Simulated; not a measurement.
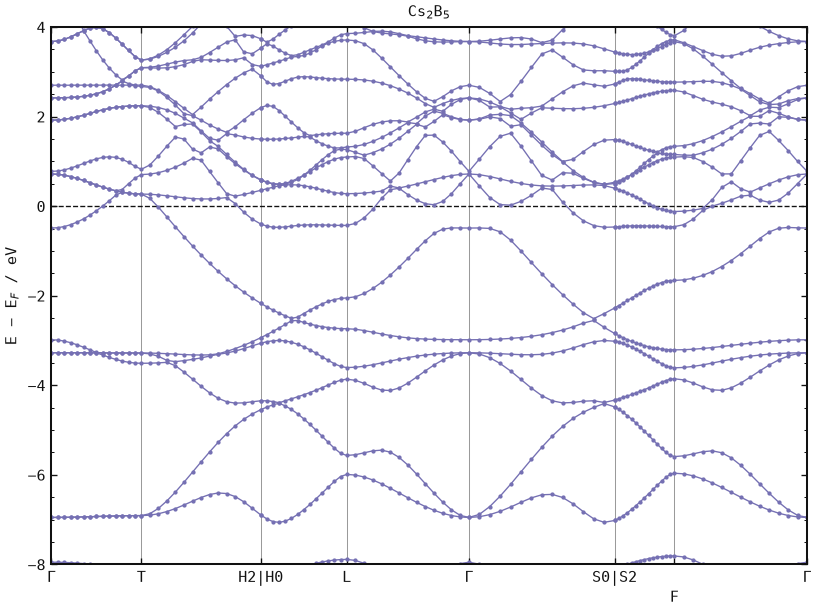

Band structure. Energies are counted from the Fermi level.

**What lattice type does the k path imply?**

A rhombohedral lattice: the path Γ–T–H2|H0–L–Γ–S0|S2–F–Γ runs through the special points of its Brillouin zone.

The material is Cs₂B₅, space group R-3m, 7 atoms in the cell.

Level of theory: DFT PBE, scalar-relativistic, plane waves, PAW, no spin polarisation, 12×12×12 k mesh, 420 eV cutoff.

**Is there a gap at the Fermi level?**

A metal: 3 bands cross the Fermi level along this path.

**On which lines of the path do bands cross the Fermi level?**

Bands cross the Fermi level on Γ–T, T–H2, L–Γ, Γ–S0, S2–F and F–Γ, and not on H0–L.

**Which levels at L lie nearest to the Fermi level?**

At L the nearest levels lie 0.43 eV below and 0.28 eV above the Fermi level.

The structure is an invented one, so it need not be a known or stable phase.

The PBE single point behind this (7 atoms in its input) took 3.7 min (wall time) on one thread of Arm Neoverse V2, with a peak memory of 1.5 GiB. The host was shared, and the program was a development build.
